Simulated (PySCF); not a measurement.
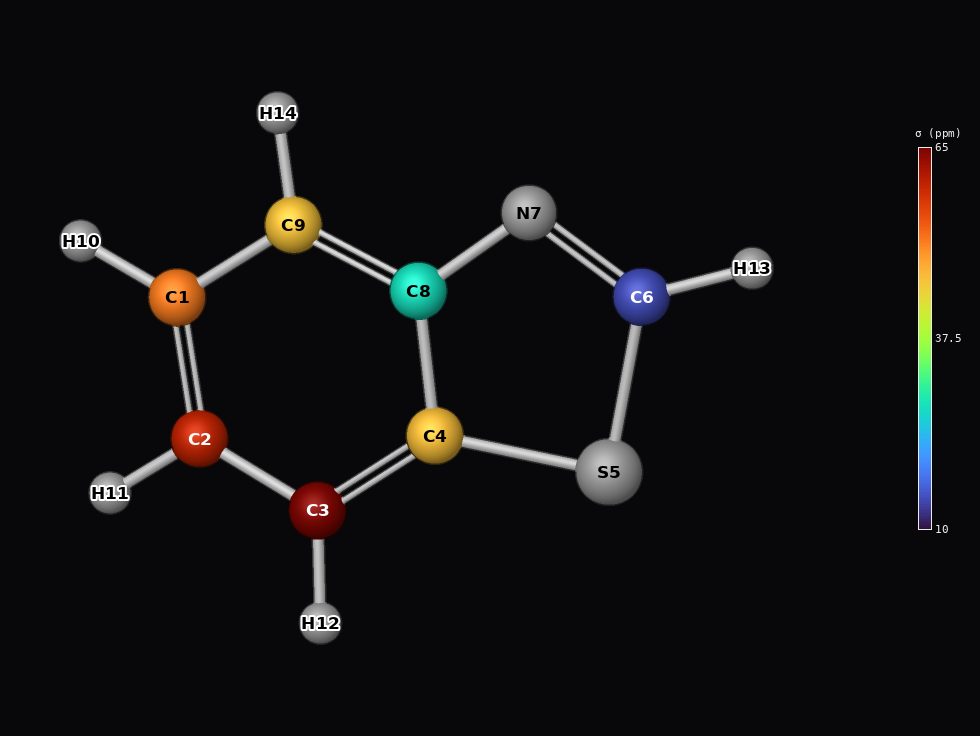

Atoms are coloured by their isotropic NMR shieldings (C only, the others grey). Geometry: a frame of a GFN2-xTB molecular-dynamics simulation, not a minimum. Level of theory: GIAO PBE0/pcSseg-1 NMR shielding, non-relativistic, gas phase (PySCF 2.14.0).

Question: Which C atom is the most shielded (lowest chemical shift)?

Answer: C3 (64.6 ppm).

Question: Which C atom is the least shielded (highest chemical shift)?

Answer: C6 (14.6 ppm).

Question: How wide is the range of C shifts?

Answer: 50.0 ppm.

List the isotropic NMR shieldings of the C atoms.

| atom | σ (ppm) |
| --- | --- |
| C1 | 51.3 |
| C2 | 59.5 |
| C3 | 64.6 |
| C4 | 46.2 |
| C6 | 14.6 |
| C8 | 27.7 |
| C9 | 45.8 |

Run time: the PBE0/pcSseg-1 NMR shielding run behind this (14 atoms in its input) took 81 s of wall time on one thread (processor not recorded).
